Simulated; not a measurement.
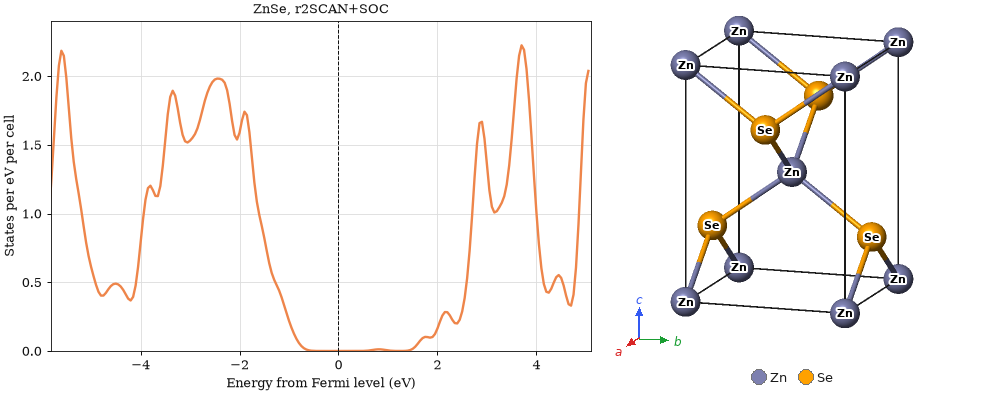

Density of states, beside the structure. Energies are counted from the Fermi level. The curve is built from the levels of the k mesh with Gaussians 0.3 eV wide, which also blur the band edges.

System: ZnSe, space group I-4m2, 2 atoms in the cell, zincblende type, uniaxial (z) strain +2.0%.

```yaml
crystal:
  lattice:
    - [0.00000, 2.83242, 2.88907]
    - [2.83242, 0.00000, 2.88907]
    - [2.83242, 2.83242, 0.00000]
  atoms:
    - { symbol: Zn, position: [0.00000, 0.00000, 0.00000] }
    - { symbol: Se, position: [0.25000, 0.25000, 0.25000] }
```

Level of theory: DFT, r2SCAN with spin-orbit coupling, plane waves, PAW, 8×8×8 k mesh, 500 eV cutoff, Fermi-Dirac smearing of 0.02 eV.

> Metal or insulator, going by the density of states?

There is a gap; over the k points computed it is 1.64 eV (direct among those points).

Run time: the run behind this (2 atoms in its input) needed 6 s on one NVIDIA H100 GPU, with 2 threads of AMD EPYC 7R13 (Zen 3). The host was shared, and the program was a development build.
